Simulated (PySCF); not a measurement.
# C9H8O: NMR shielding calculation

C9H8O (4-ethynylanisole), SMILES C#Cc1ccc(OC)cc1, computed with GIAO PBE0/pcSseg-1 NMR shielding, non-relativistic, IEF-PCM chloroform (PySCF 2.14.0).

The geometry comes from this level: PBE0-D3(BJ)/def2-SVP. Figures and captions count atoms from 1; the log counts them from 0 in places.

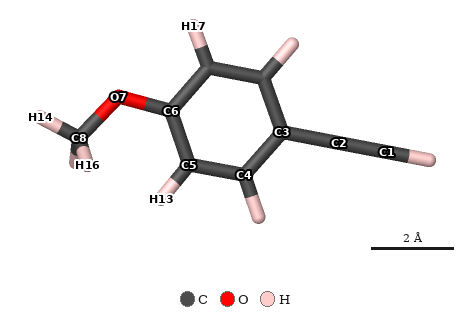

Figure 1. The structure as given in the input (stick view, seen at a tilt; atoms are numbered from 1 in the order of the input). Bond lengths as drawn: C–C 1.21 to 1.43 Å, C–H 1.07 to 1.10 Å and C–O 1.35 to 1.40 Å.

### Input
```
{"job": {"xc": "PBE0", "basis": "pcSseg-1", "solvent": "chloroform", "kind": "nmr", "pop": true}, "charge": 0, "multiplicity": 1}
C      4.363477    -0.053520     0.034369
C      3.154613     0.054504     0.042053
C      1.732877     0.184640     0.050545
C      0.912884    -0.892095     0.415454
C     -0.474076    -0.773835     0.423855
C     -1.071873     0.439427     0.061626
O     -2.399815     0.653856     0.033868
C     -3.263428    -0.389781     0.388096
C     -0.261056     1.524825    -0.303587
C      1.116628     1.399374    -0.309161
H      5.433002    -0.150099     0.026195
H      1.374515    -1.840291     0.697830
H     -1.079139    -1.633035     0.713591
H     -4.284546    -0.000040     0.288592
H     -3.148296    -1.262766    -0.278461
H     -3.105707    -0.716414     1.431418
H     -0.747030     2.461733    -0.581616
H      1.740495     2.248190    -0.595531
```

The first line tells a small driver script what to run in PySCF; the rest is the geometry in Å.

Launch command:
```bash
OMP_NUM_THREADS=1 python <driver script> task.json out
```

### Output
```
coarse grid: 15824 points
cycle   1  E = -422.2401046222  dE =  1.708e+00  |g| = 5.437e-01  |ddm| = 4.284e+00
cycle   2  E = -422.2273160261  dE =  1.279e-02  |g| = 6.389e-01  |ddm| = 1.136e+00
cycle   3  E = -422.3007563313  dE = -7.344e-02  |g| = 1.163e-01  |ddm| = 5.797e-01
cycle   4  E = -422.3031887859  dE = -2.432e-03  |g| = 3.144e-02  |ddm| = 1.119e-01
cycle   5  E = -422.3033760653  dE = -1.873e-04  |g| = 1.425e-02  |ddm| = 3.838e-02
cycle   6  E = -422.3034203536  dE = -4.429e-05  |g| = 4.955e-03  |ddm| = 1.469e-02
cycle   7  E = -422.3034257888  dE = -5.435e-06  |g| = 1.717e-03  |ddm| = 4.808e-03
final grid: 155056 points
cycle   8  E = -422.3746588166  dE = -3.841e-05  |g| = 1.174e-02  |ddm| = 7.181e-02
cycle   9  E = -422.3746292279  dE =  2.959e-05  |g| = 1.750e-02  |ddm| = 2.204e-02
cycle  10  E = -422.3746858367  dE = -5.661e-05  |g| = 1.757e-03  |ddm| = 1.376e-02
cycle  11  E = -422.3746865375  dE = -7.008e-07  |g| = 3.709e-04  |ddm| = 1.769e-03
cycle  12  E = -422.3746865589  dE = -2.137e-08  |g| = 2.264e-04  |ddm| = 4.330e-04
cycle  13  E = -422.3746865710  dE = -1.214e-08  |g| = 4.283e-05  |ddm| = 2.029e-04
cycle  14  E = -422.3746865714  dE = -4.298e-10  |g| = 1.506e-05  |ddm| = 5.587e-05
```

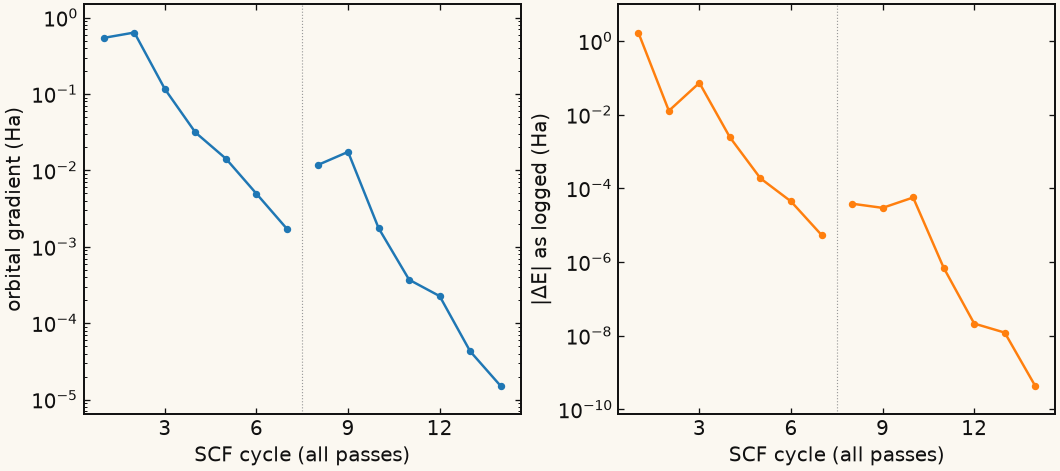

Figure 2. Convergence of the self-consistent field: orbital gradient and size of the energy change against the SCF cycle. The dotted line marks the change from a coarse to the final integration grid. The first 7 cycles use a coarse grid, the final grid takes over at cycle 8, and the field converges after 14 cycles in all.

```
converged SCF energy = -422.3746865714

GIAO shielding tensors (ppm)
atom      isotropic    diamagn.    paramagn.     s11        s22        s33       span
  0 C       99.357     258.811    -159.454     34.566     51.840    211.664    177.098
  1 C       96.887     246.340    -149.453    -10.166      2.345    298.482    308.648
  2 C       67.873     260.740    -192.867    -27.184     61.071    169.733    196.917
  3 C       42.522     250.032    -207.510    -65.320     27.581    165.305    230.625
  4 C       71.476     258.165    -186.688    -16.793     50.441    180.780    197.572
  5 C       19.040     256.622    -237.582    -62.634      3.627    116.128    178.763
  6 O      223.290     395.998    -172.709    113.114    260.527    296.228    183.115
  7 C      130.064     244.300    -114.237    102.206    110.833    177.151     74.945
  8 C       62.203     252.618    -190.415    -25.312     48.812    163.108    188.420
  9 C       43.318     248.155    -204.836    -62.677     27.839    164.792    227.469
 10 H       27.846      32.308      -4.462     23.420     24.084     36.034     12.614
 11 H       23.489      30.769      -7.280     19.769     23.034     27.663      7.894
 12 H       24.370      32.690      -8.320     19.897     24.267     28.948      9.051
 13 H       27.074      25.967       1.108     22.634     25.650     32.939     10.305
 14 H       27.603      28.420      -0.817     24.107     25.350     33.351      9.244
 15 H       27.602      27.985      -0.383     24.135     25.291     33.380      9.245
 16 H       24.121      30.407      -6.287     20.095     24.585     27.682      7.587
 17 H       23.548      29.989      -6.441     19.833     23.351     27.459      7.626
```

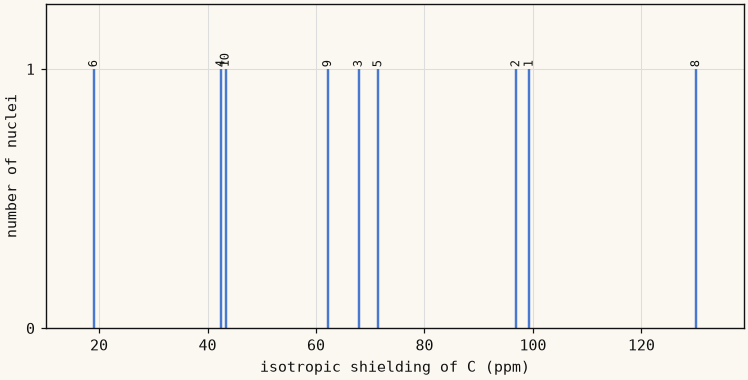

Figure 3. Isotropic shieldings of the carbon nuclei in this fixed geometry, labelled by atom number; shielding grows to the right, so chemical shift grows to the left. The least shielded is C6 (19.0 ppm), the most shielded C8 (130.1 ppm).

### Results in brief

| quantity | value |
| --- | --- |
| outcome | converged |
| total energy | −422.374687 hartree |
| HOMO | −6.38 eV |
| LUMO | −0.81 eV |
| dipole moment | 2.68 D |
| isotropic shielding, C | 19.0 to 130.1 ppm |
| isotropic shielding, O | 223.3 ppm |
| isotropic shielding, H | 23.5 to 27.8 ppm |
| hardware | 1 CPU thread, shared host |
| wall time | 36 s |
| peak memory | 1.1 GiB |

Hardware used: one thread of Arm Neoverse V1. The machine was shared with other jobs.
